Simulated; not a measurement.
# Band structure of GaS

A single layer of GaS with a hexagonal cell, 4.6 Å from its lowest to its highest nuclei, with a = 3.592 Å in the plane. The bands below were computed with PBE (a plane-wave cutoff of 420 eV and 6 × 6 × 1 k-points). Dots are the computed points. Zero is the top of the valence band.

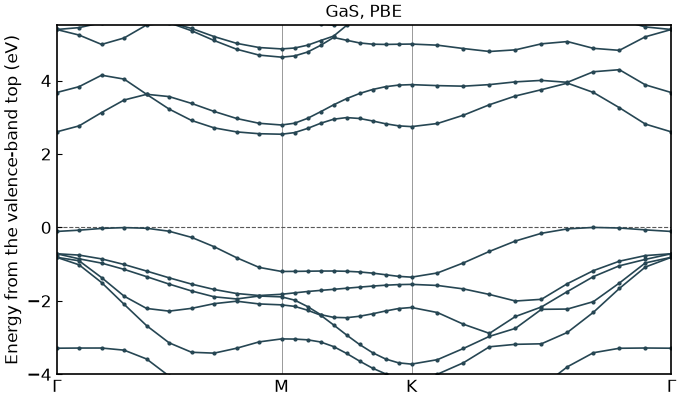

**Where on the path does the valence band peak?** Between Γ and K (about 30 % of the way from Γ). Another maximum, between Γ and M (about 30 % of the way from Γ), lies only 5 meV lower.

**Where is the bottom of the conduction band?** At M.

**Is the gap on this path direct, and how large is it?** Indirect, 2.54 eV; the smallest vertical gap is 2.71 eV.

Gaps from PBE tend to fall short of measured ones, often by a third or more.

Measured cost: 4.8 s on 4 threads of Arm Neoverse V1, shared host (SCF and bands, PBE, GaS, 4 atoms, k-mesh 6×6×1, cutoff 420 eV).
